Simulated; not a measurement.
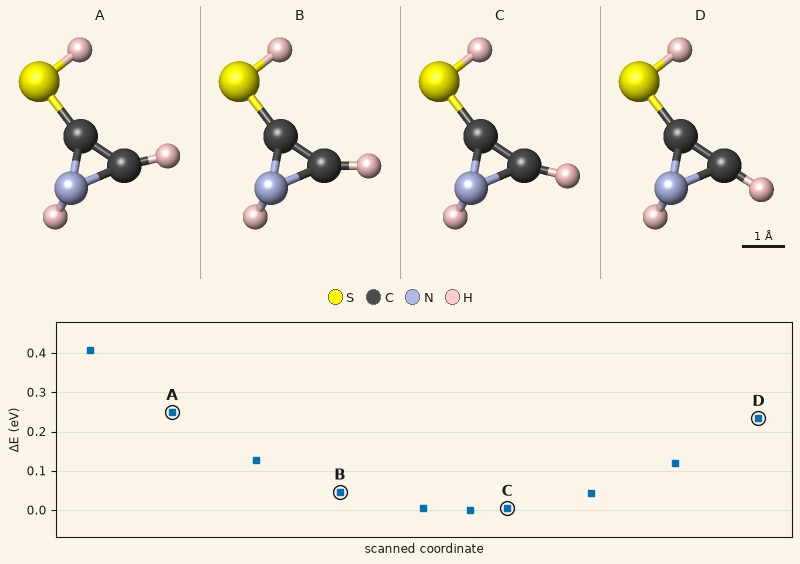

A scan of C$_{2}$H$_{3}$NS along one coordinate. A ball-and-stick model, seen onto the plane of the angle.

Level of theory: PBE-D4 (def2-TZVPP), on geometries moved rigidly from the minimum at PBE0-D4/def2-TZVP. Energies are counted from the PBE0-D4/def2-TZVP minimum geometry at the same level.

Q: What is being scanned?

A: One H–C–C angle is varied, with the rest of the molecule carried along rigidly. In the frames the angle is 132.8° (A), 146.0° (B), 159.2° (C), 179.0° (D). Of the computed points the lowest is at the angle 156.3°, 0.000 eV. The end points stand at 0.409 eV (126.3°) and 0.234 eV (179.0°). The curvature at the lowest point is about 3 eV/rad².

Cost: 10 timed runs behind this (inputs of 7 atoms) took 1.2 to 1.4 s of wall time each (median 1.2 s), on 2 threads (processor not recorded). The program was a development build.
